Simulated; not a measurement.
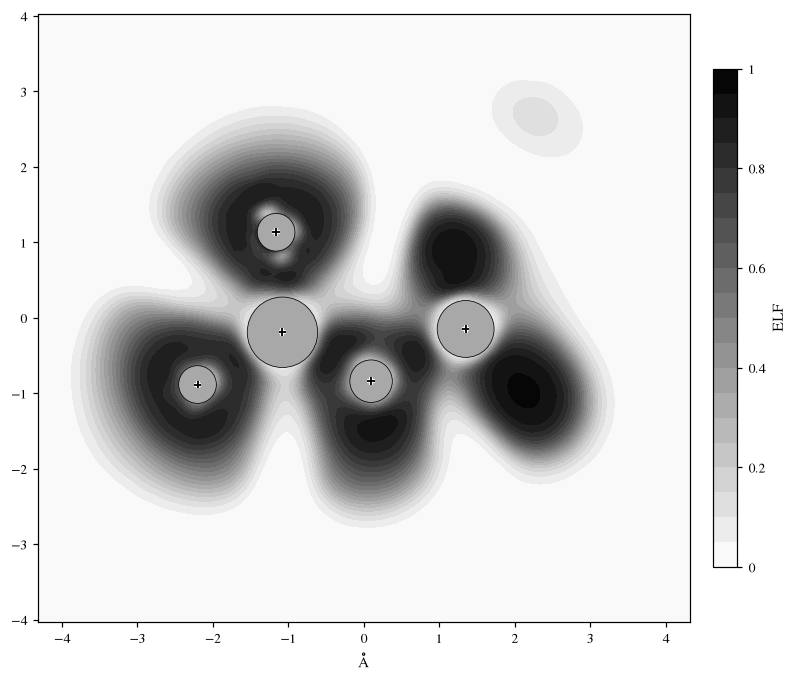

The electron localisation function on a plane through atoms (crosses mark nuclei in the plane; grey discs cover the cores).

Level of theory: isolated molecule in a Gaussian basis; Kohn-Sham density functional theory, functional PBE0.

Candidates:
A. C2H7BOSi (SMILES B1CC[SiH2]O1)
B. C2H10NPSi (SMILES C[Si](C)(N)P)
C. C3H5BF2O (SMILES C=CCOB(F)F)

**Which system is this?**

Candidate C: C3H5BF2O on the plane of atoms C3, O7 and B4, which holds C, B, F and O. B–F (1.32 Å): the ELF peaks at about 0.85 between the atoms, as expected for a shared but strongly polarised pair. B–O (1.34 Å): the ELF peaks at about 0.90 between the atoms, as expected for a short, strongly polar bond.

Run times: 3 timed runs behind this (inputs of 12 to 15 atoms) took 6.9 to 9.9 s of wall time each, on 2 threads of Intel Xeon at 2.7 GHz. The hosts were shared, so the times are rough. The program was a development build.
